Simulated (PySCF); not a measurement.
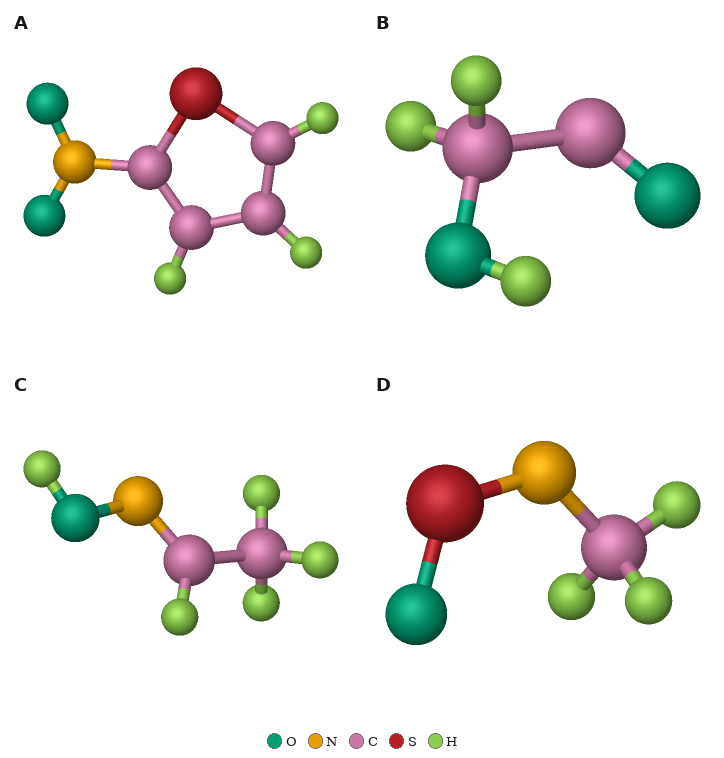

(Drawn from a calculation with PySCF.)

### Match each picture to its SMILES.
(1) O=[C]CO
(2) C/C=N/O
(3) CN=S=O
(4) O=[N+]([O-])c1cccs1

A is (4), B is (1), C is (2), D is (3).

Run times: 4 timed runs behind this (inputs of 7 to 11 atoms) took 13 s to 2 min of wall time each, on one thread of Arm Neoverse V1 or Intel Xeon Platinum 8259CL. The hosts were shared, so the times are rough.
